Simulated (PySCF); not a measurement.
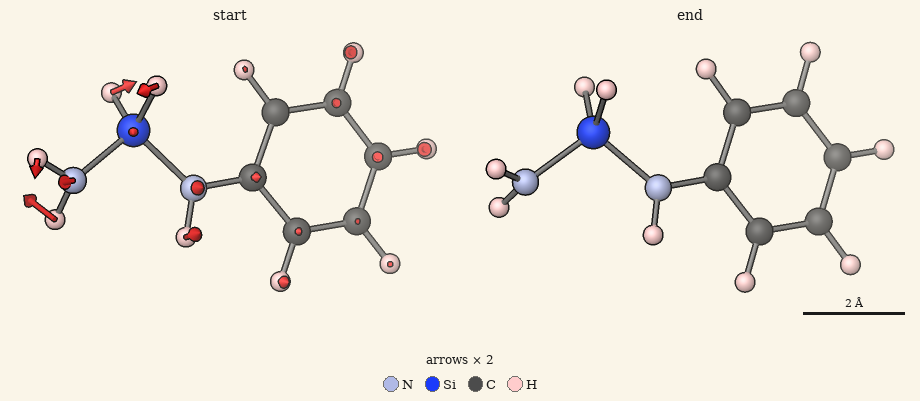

The structure of C6H10N2Si before (left) and after (right) a relaxation, at one scale. The red arrows give the displacements, magnified 2 times.

Style: ball-and-stick. Shown at a tilt.

The start comes from GFN2-xTB. Its atoms were then displaced at random by about 0.01 Å.

All numbers below come from PySCF, PBE0-D3(BJ)/def2-SVP geometry optimisation, gas phase. 

Describe what moved and what it gained.

The atom that moves furthest after the best rigid fit is an H atom (0.57 Å). By element the largest moves are H 0.57 Å, N 0.29 Å, C 0.13 Å, Si 0.10 Å. Among the contacts that change: C–N 1.322 → 1.385 Å, H–N 0.970 → 1.012 Å, C–C 1.361 → 1.390 Å, H–Si 1.470 → 1.496 Å. Bond angles that change, for instance: Si–N–H 116.8° → 121.5°, H–Si–H 112.3° → 108.2°, N–Si–N 103.0° → 105.9°. Among other motions, torsion angles change about N–Si by about 25°. Over 12 geometry steps the energy falls by 0.318 eV.

Cost: the PBE0-D3(BJ)/def2-SVP geometry optimisation behind this (19 atoms in its input) took 3.5 min of wall time on one thread of Arm Neoverse V1, with a peak memory of 0.76 GiB. The host was shared with other jobs.
